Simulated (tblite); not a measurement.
## Run report: C$_{3}$H$_{10}$BO$_{2}$Si, geometry relaxation (part 1 of 4)

System: C$_{3}$H$_{10}$BO$_{2}$Si, multiplicity 2, SMILES CCOB([O])C[SiH3].
Method: GFN2-xTB geometry optimisation, gas phase (tblite 0.8.0).

It belongs to a series of runs on one base structure; here: H removed from O.

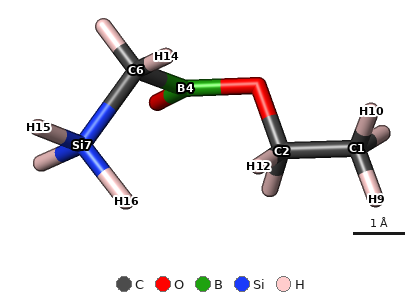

**Figure 1.** The input geometry (stick view, seen at a tilt; atoms are numbered from 1 in the order of the input). Bond lengths as drawn: B–C 1.58 Å, B–O 1.46 to 1.47 Å, C–C 1.51 Å, C–H 1.11 to 1.12 Å, C–O 1.43 Å, C–Si 1.87 Å and H–Si 1.46 to 1.47 Å.

### Key numbers

```tsv
quantity	value
outcome	converged
total energy	−615.7505 eV
hardware	1 CPU thread, shared host
wall time	1.7 s
peak memory	0.18 GiB
```

### Input file
```
{"job": {"kind": "relax", "xc": "GFN2-xTB", "basis": "xTB"}, "charge": 0, "multiplicity": 2}
C     -2.888600     0.188500    -0.400600
C     -1.425300    -0.167900    -0.437200
O     -1.002900    -0.539600     0.875600
B      0.415500    -0.888100     0.829000
O      0.808700    -2.286900     0.623000
C      1.518400     0.207900     1.124100
Si     2.619200     0.425900    -0.375900
H     -3.490500    -0.673900    -0.052600
H     -3.227400     0.477500    -1.417000
H     -3.069700     1.043800     0.295200
H     -1.292600    -1.020300    -1.145300
H     -0.860100     0.715400    -0.790900
H      2.134700    -0.101600     2.004900
H      1.037600     1.176600     1.353500
H      3.625700     1.462200    -0.091100
H      1.799300     0.838500    -1.510700
H      3.290900    -0.845900    -0.675300
```

The first line tells a small driver script what to run in tblite; the rest is the geometry in Å.

Launch command:
```bash
OMP_NUM_THREADS=1 python <driver script> task.json out
```

### Log
```
step      E/eV     max force
  0    -614.07336    6.034
  1    -615.02161    3.038
  2    -614.81118    9.650
  3    -615.20906    1.135
  4    -615.24317    0.617
  5    -615.28340    0.606
  6    -615.29739    0.485
  7    -615.30971    0.274
  8    -615.31443    0.232
  9    -615.32051    0.277
 10    -615.32553    0.324
 11    -615.33069    0.290
 12    -615.33461    0.207
 13    -615.33742    0.170
 14    -615.33969    0.189
 15    -615.34222    0.160
 16    -615.34457    0.144
 17    -615.34667    0.125
 18    -615.34906    0.149
 19    -615.35228    0.192
 20    -615.35607    0.189
 21    -615.35920    0.123
 22    -615.36078    0.069
 23    -615.36152    0.074
 24    -615.36227    0.072
 25    -615.36316    0.060
 26    -615.36391    0.057
 27    -615.36441    0.056
 28    -615.36481    0.058
 29    -615.36528    0.052
 30    -615.36578    0.057
 31    -615.36618    0.054
 32    -615.36649    0.057
 33    -615.36685    0.058
 34    -615.36741    0.058
 35    -615.36816    0.072
 36    -615.36896    0.064
 37    -615.36972    0.074
 38    -615.37062    0.091
 39    -615.37198    0.101
 40    -615.37413    0.125
 41    -615.37728    0.160
 42    -615.38163    0.196
 43    -615.38734    0.194
 44    -615.39351    0.327
 45    -615.39241    0.429
 46    -615.40182    0.353
 47    -615.40712    0.314
 48    -615.41289    0.157
 49    -615.43066    0.372
 50    -615.44206    0.281
 51    -615.45200    0.250
 52    -615.46583    0.384
 53    -615.47344    0.299
 54    -615.47876    0.258
 55    -615.49282    0.209
 56    -615.49575    0.199
 57    -615.50293    0.153
 58    -615.50754    0.180
 59    -615.51293    0.198
 60    -615.51718    0.279
 61    -615.52161    0.231
 62    -615.52586    0.184
 63    -615.52960    0.245
 64    -615.53312    0.183
 65    -615.53694    0.195
 66    -615.54298    0.182
 67    -615.54953    0.190
 68    -615.55740    0.272
 69    -615.56561    0.203
 70    -615.57251    0.223
 71    -615.53347    1.486
 72    -615.58186    0.226
 73    -615.58687    0.228
 74    -615.59816    0.632
 75    -615.60367    0.167
 76    -615.60648    0.096
 77    -615.61030    0.113
 78    -615.61216    0.125
 79    -615.61508    0.114
 80    -615.61685    0.112
 81    -615.61853    0.088
 82    -615.61974    0.108
 83    -615.62063    0.064
 84    -615.62117    0.050
 85    -615.62160    0.064
 86    -615.62198    0.050
 87    -615.62236    0.059
 88    -615.62269    0.048
 89    -615.62291    0.041
 90    -615.62315    0.041
 91    -615.62340    0.038
 92    -615.62373    0.042
 93    -615.62408    0.037
 94    -615.62437    0.037
 95    -615.62458    0.042
 96    -615.62479    0.039
 97    -615.62506    0.039
 98    -615.62536    0.033
 99    -615.62563    0.030
100    -615.62583    0.037
101    -615.62604    0.043
102    -615.62635    0.046
103    -615.62682    0.040
104    -615.62740    0.055
105    -615.62791    0.055
106    -615.62831    0.051
107    -615.62866    0.049
108    -615.62910    0.049
109    -615.62966    0.048
110    -615.63026    0.054
111    -615.63088    0.055
112    -615.63157    0.062
113    -615.63243    0.070
114    -615.63346    0.074
115    -615.63412    0.151
116    -615.63481    0.083
117    -615.63576    0.075
118    -615.63638    0.057
119    -615.63753    0.060
120    -615.63835    0.063
121    -615.63938    0.077
122    -615.64020    0.081
123    -615.64117    0.082
124    -615.64237    0.083
125    -615.64403    0.076
126    -615.64579    0.102
127    -615.64746    0.113
128    -615.64874    0.101
129    -615.64799    0.170
130    -615.65008    0.073
131    -615.65061    0.068
132    -615.65169    0.058
133    -615.65272    0.069
134    -615.65363    0.065
135    -615.65452    0.056
136    -615.65542    0.066
137    -615.65630    0.092
138    -615.65744    0.158
139    -615.65840    0.059
140    -615.65908    0.061
141    -615.65969    0.048
142    -615.66029    0.057
143    -615.66101    0.064
144    -615.66173    0.085
145    -615.66258    0.133
146    -615.66355    0.140
147    -615.66503    0.101
148    -615.66622    0.090
149    -615.66854    0.088
150    -615.67118    0.111
151    -615.67374    0.108
152    -615.67652    0.132
153    -615.67954    0.128
154    -615.68160    0.148
155    -615.68301    0.328
156    -615.68532    0.259
157    -615.68767    0.111
158    -615.69043    0.109
159    -615.69608    0.405
160    -615.70030    0.135
161    -615.70410    0.121
162    -615.70702    0.171
163    -615.70890    0.117
164    -615.71144    0.156
165    -615.71333    0.282
166    -615.71633    0.138
167    -615.71986    0.123
168    -615.72235    0.170
169    -615.72430    0.108
170    -615.72635    0.108
171    -615.72791    0.110
172    -615.72948    0.092
173    -615.73066    0.060
174    -615.73117    0.059
175    -615.73156    0.054
176    -615.73195    0.055
177    -615.73230    0.048
178    -615.73283    0.051
179    -615.73334    0.052
180    -615.73391    0.045
181    -615.73441    0.039
182    -615.73481    0.043
183    -615.73510    0.033
184    -615.73540    0.037
185    -615.73575    0.045
186    -615.73610    0.047
187    -615.73643    0.047
188    -615.73672    0.038
189    -615.73700    0.041
190    -615.73729    0.052
191    -615.73757    0.042
192    -615.73780    0.036
193    -615.73801    0.028
194    -615.73820    0.033
195    -615.73840    0.037
196    -615.73861    0.033
197    -615.73884    0.046
198    -615.73908    0.058
199    -615.73929    0.061
200    -615.73945    0.057
201    -615.73959    0.052
202    -615.73975    0.040
203    -615.73994    0.042
204    -615.74013    0.041
205    -615.74033    0.034
206    -615.74052    0.027
207    -615.74071    0.030
208    -615.74084    0.028
209    -615.74091    0.019
210    -615.74096    0.018
211    -615.74101    0.015
212    -615.74106    0.020
213    -615.74111    0.020
214    -615.74115    0.018
215    -615.74120    0.020
216    -615.74125    0.015
217    -615.74130    0.019
218    -615.74136    0.020
219    -615.74143    0.021
220    -615.74151    0.021
221    -615.74163    0.032
222    -615.74182    0.039
223    -615.74212    0.052
224    -615.74253    0.062
225    -615.74308    0.075
226    -615.74382    0.086
227    -615.74484    0.089
228    -615.74609    0.077
229    -615.74715    0.077
230    -615.74773    0.051
231    -615.74569    0.193
232    -615.74832    0.057
233    -615.74858    0.045
234    -615.74920    0.061
235    -615.74938    0.045
236    -615.74956    0.036
237    -615.74970    0.040
238    -615.74987    0.024
239    -615.75002    0.026
240    -615.75017    0.027
241    -615.75028    0.044
242    -615.75028    0.038
243    -615.75041    0.014
244    -615.75044    0.014
245    -615.75050    0.015
246    -615.75052    0.009
```

### Trajectory as extended XYZ (Å, eV, eV/Å), 48 of the 247 frames kept, from step=0 to step=246
```
17
Properties=species:S:1:pos:R:3:forces:R:3 step=0 energy=-614.07336
C    -2.8886    0.1885   -0.4006   -1.1370   0.4810   0.2010
C    -1.4253   -0.1679   -0.4372   -0.0910  -0.3770   0.1950
O    -1.0029   -0.5396    0.8756    1.8600   0.3330  -1.1660
B     0.4155   -0.8881    0.8290   -0.5580  -6.0060  -0.1770
O     0.8087   -2.2869    0.6230   -1.1280   5.7080   0.7410
C     1.5184    0.2079    1.1241    0.2340   0.5290   1.1100
Si    2.6192    0.4259   -0.3759    0.6390  -0.4460  -0.6360
H    -3.4905   -0.6739   -0.0526    0.3600   0.5240  -0.1920
H    -3.2274    0.4775   -1.4170    0.1840  -0.1710   0.6410
H    -3.0697    1.0438    0.2952    0.1170  -0.6850  -0.5430
H    -1.2926   -1.0203   -1.1453    0.2310   0.4160   0.3440
H    -0.8601    0.7154   -0.7909    0.0560  -0.3120   0.0420
H     2.1347   -0.1016    2.0049   -0.5910   0.2390  -0.6770
H     1.0376    1.1766    1.3535    0.0740  -0.5300   0.1530
H     3.6257    1.4622   -0.0911   -0.1400   0.0020   0.0880
H     1.7993    0.8385   -1.5107   -0.0550   0.1050  -0.1340
H     3.2909   -0.8459   -0.6753   -0.0550   0.1900   0.0120
17
Properties=species:S:1:pos:R:3:forces:R:3 step=5 energy=-615.28340
C    -2.9060    0.1935   -0.3901   -0.0100  -0.0020   0.0290
C    -1.4315   -0.1655   -0.4398    0.0720   0.0710  -0.0720
O    -0.9225   -0.4939    0.8288   -0.1650   0.2950   0.1170
B     0.3413   -1.0421    0.8418   -0.0560   0.1800   0.0130
O     0.8320   -2.1573    0.6424    0.4650  -0.3860   0.0470
C     1.5404    0.2307    1.1326    0.0470   0.0920   0.0350
Si    2.6296    0.4049   -0.3970   -0.0130  -0.0440  -0.0590
H    -3.4877   -0.6574   -0.0550   -0.0570  -0.0430   0.0620
H    -3.2243    0.4725   -1.3914   -0.0410   0.0060   0.0200
H    -3.0724    1.0269    0.2832   -0.0300   0.0370   0.0720
H    -1.2778   -1.0020   -1.1323    0.0520  -0.0390  -0.0430
H    -0.8603    0.6972   -0.7995    0.0330   0.1380  -0.2610
H     2.1050   -0.1005    1.9960   -0.0970  -0.0830   0.0580
H     1.0163    1.1498    1.3748   -0.2040  -0.1240   0.0940
H     3.6136    1.4602   -0.0850   -0.0900  -0.0480   0.0110
H     1.7984    0.8456   -1.5202    0.0140   0.0240  -0.0590
H     3.2989   -0.8505   -0.6809    0.0800  -0.0730  -0.0660
17
Properties=species:S:1:pos:R:3:forces:R:3 step=10 energy=-615.32553
C    -2.9075    0.1950   -0.3841    0.0680   0.0000   0.0160
C    -1.4218   -0.1462   -0.4534   -0.0340   0.0000  -0.0450
O    -0.9071   -0.4535    0.8275    0.1960  -0.0350  -0.2550
B     0.3397   -1.0594    0.8381    0.0620   0.0370   0.0190
O     0.8898   -2.1568    0.6706   -0.1130   0.1300   0.0770
C     1.5472    0.2433    1.1408   -0.0610  -0.0880  -0.0150
Si    2.6235    0.3896   -0.4049   -0.0470  -0.0120   0.0500
H    -3.4889   -0.6590   -0.0423    0.0920   0.0330   0.0080
H    -3.2385    0.4739   -1.3827   -0.0380  -0.0010   0.0620
H    -3.0763    1.0268    0.2955    0.0180  -0.0270  -0.0050
H    -1.2656   -1.0005   -1.1304   -0.0090   0.0800   0.0450
H    -0.8633    0.7172   -0.8584   -0.0900  -0.0910   0.0200
H     2.0833   -0.1190    2.0094   -0.0150   0.0140   0.0140
H     0.9672    1.1229    1.3973   -0.0160  -0.0350   0.0210
H     3.5941    1.4500   -0.0830   -0.0090  -0.0070   0.0000
H     1.8035    0.8485   -1.5344    0.0240  -0.0410   0.0070
H     3.3137   -0.8609   -0.6970   -0.0280   0.0410  -0.0190
17
Properties=species:S:1:pos:R:3:forces:R:3 step=16 energy=-615.34457
C    -2.8999    0.1973   -0.3741   -0.0220  -0.0180  -0.0090
C    -1.4197   -0.1387   -0.4845    0.0450   0.0170  -0.0080
O    -0.8678   -0.4250    0.7764   -0.0300  -0.0560   0.0610
B     0.3693   -1.0393    0.8327   -0.0250  -0.0480  -0.0330
O     0.8968   -2.1559    0.7154   -0.0680  -0.0200   0.0260
C     1.5327    0.2272    1.1515    0.0550   0.0420   0.0360
Si    2.6092    0.3839   -0.3925    0.0270   0.0130  -0.0130
H    -3.4596   -0.6633   -0.0230   -0.0070  -0.0340   0.0550
H    -3.2613    0.4767   -1.3595   -0.0520   0.0070  -0.0210
H    -3.0648    1.0256    0.3096    0.0660  -0.0200   0.0290
H    -1.2689   -0.9962   -1.1519   -0.0420   0.0000  -0.0780
H    -0.8834    0.7243   -0.9017    0.0300   0.0640  -0.1250
H     2.0711   -0.1222    2.0229    0.0580  -0.0140   0.0300
H     0.9418    1.0963    1.4145    0.0160   0.0610  -0.0070
H     3.5790    1.4427   -0.0779    0.0100   0.0350   0.0390
H     1.8104    0.8320   -1.5385   -0.0460  -0.0090   0.0020
H     3.3083   -0.8532   -0.7108   -0.0140  -0.0210   0.0190
17
Properties=species:S:1:pos:R:3:forces:R:3 step=21 energy=-615.35920
C    -2.8932    0.1903   -0.3653    0.0160   0.0340  -0.0080
C    -1.4122   -0.1288   -0.5373   -0.0770   0.0130  -0.0460
O    -0.8458   -0.4032    0.7208   -0.0110  -0.0050  -0.1220
B     0.3708   -1.0419    0.8239   -0.0320  -0.0070   0.0260
O     0.8709   -2.1742    0.7697    0.0210  -0.0080   0.0050
C     1.5457    0.2282    1.1727    0.0070   0.0070  -0.0170
Si    2.6069    0.3909   -0.3818   -0.0030  -0.0110   0.0080
H    -3.4232   -0.6788    0.0201    0.0380   0.0680  -0.0410
H    -3.3073    0.4775   -1.3296   -0.0390  -0.0460   0.0540
H    -3.0171    1.0127    0.3346   -0.0080  -0.0140   0.0050
H    -1.2935   -0.9850   -1.2181    0.0670   0.0310   0.0770
H    -0.8946    0.7397   -0.9813   -0.0400  -0.0780   0.0170
H     2.0867   -0.1200    2.0451   -0.0070  -0.0060  -0.0310
H     0.9461    1.0956    1.4286    0.0540  -0.0040   0.0180
H     3.5697    1.4552   -0.0514   -0.0180  -0.0070  -0.0310
H     1.7926    0.8067   -1.5322   -0.0030   0.0380   0.0520
H     3.2905   -0.8527   -0.7099    0.0330  -0.0050   0.0330
17
Properties=species:S:1:pos:R:3:forces:R:3 step=26 energy=-615.36391
C    -2.8920    0.1949   -0.3626   -0.0070  -0.0330  -0.0090
C    -1.4175   -0.1247   -0.5654    0.0370  -0.0110   0.0160
O    -0.8361   -0.3938    0.6855    0.0110   0.0040   0.0380
B     0.3659   -1.0456    0.8202    0.0150   0.0020  -0.0130
O     0.8673   -2.1789    0.7958   -0.0210   0.0410   0.0070
C     1.5502    0.2266    1.1779   -0.0030  -0.0160   0.0090
Si    2.6063    0.3883   -0.3761    0.0060  -0.0070   0.0000
H    -3.4048   -0.6767    0.0315   -0.0340  -0.0290   0.0350
H    -3.3397    0.4718   -1.3121   -0.0190   0.0350  -0.0130
H    -3.0015    1.0110    0.3473    0.0020   0.0010  -0.0400
H    -1.2893   -0.9847   -1.2352   -0.0400  -0.0100  -0.0180
H    -0.9063    0.7391   -1.0169    0.0010   0.0190  -0.0250
H     2.0914   -0.1247    2.0473    0.0100  -0.0410   0.0010
H     0.9579    1.0956    1.4404    0.0070   0.0080   0.0050
H     3.5619    1.4582   -0.0513    0.0180   0.0130  -0.0230
H     1.7848    0.8093   -1.5171   -0.0120   0.0280   0.0090
H     3.2946   -0.8536   -0.7005    0.0290  -0.0040   0.0200
17
Properties=species:S:1:pos:R:3:forces:R:3 step=31 energy=-615.36618
C    -2.8951    0.1895   -0.3648   -0.0150   0.0200   0.0080
C    -1.4191   -0.1264   -0.5750   -0.0400   0.0010  -0.0090
O    -0.8340   -0.3866    0.6766   -0.0020   0.0210  -0.0190
B     0.3652   -1.0402    0.8178   -0.0050   0.0210   0.0090
O     0.8620   -2.1755    0.8061   -0.0040  -0.0060  -0.0090
C     1.5542    0.2220    1.1811    0.0320   0.0090   0.0030
Si    2.6097    0.3867   -0.3733    0.0140   0.0200  -0.0020
H    -3.4058   -0.6793    0.0425    0.0030   0.0160  -0.0160
H    -3.3577    0.4749   -1.3060    0.0270  -0.0450  -0.0140
H    -2.9957    1.0107    0.3396   -0.0050   0.0090   0.0220
H    -1.2967   -0.9886   -1.2438   -0.0080  -0.0080   0.0100
H    -0.9128    0.7380   -1.0339   -0.0180  -0.0180  -0.0020
H     2.0962   -0.1411    2.0453   -0.0010  -0.0200   0.0080
H     0.9724    1.0973    1.4481    0.0040  -0.0220   0.0170
H     3.5643    1.4627   -0.0624    0.0100   0.0000  -0.0040
H     1.7781    0.8219   -1.5028    0.0090  -0.0150   0.0010
H     3.3077   -0.8540   -0.6864   -0.0030   0.0190  -0.0020
17
Properties=species:S:1:pos:R:3:forces:R:3 step=37 energy=-615.36972
C    -2.9066    0.1889   -0.3617    0.0200  -0.0240  -0.0160
C    -1.4356   -0.1284   -0.5989    0.0160   0.0090   0.0060
O    -0.8193   -0.3499    0.6455    0.0090   0.0330   0.0020
B     0.3621   -1.0209    0.8112   -0.0110  -0.0260  -0.0300
O     0.8445   -2.1628    0.8248   -0.0060  -0.0250  -0.0270
C     1.5813    0.2139    1.1959   -0.0370  -0.0250   0.0110
Si    2.6238    0.3977   -0.3648   -0.0060   0.0020   0.0330
H    -3.4083   -0.6772    0.0609   -0.0070   0.0120   0.0140
H    -3.3778    0.4518   -1.3051   -0.0230   0.0280   0.0330
H    -2.9900    1.0165    0.3393   -0.0410  -0.0150  -0.0600
H    -1.3259   -1.0028   -1.2549    0.0060  -0.0080   0.0590
H    -0.9437    0.7284   -1.0854   -0.0120  -0.0080  -0.0300
H     2.1074   -0.1888    2.0522    0.0350   0.0360  -0.0130
H     0.9977    1.0810    1.4820    0.0340   0.0130   0.0360
H     3.5809    1.4770   -0.0820    0.0100   0.0220   0.0250
H     1.7732    0.8279   -1.4819    0.0170  -0.0280  -0.0090
H     3.3293   -0.8404   -0.6684   -0.0040   0.0010  -0.0330
```

Hardware: one thread of Arm Neoverse V1. The machine was shared with other jobs.
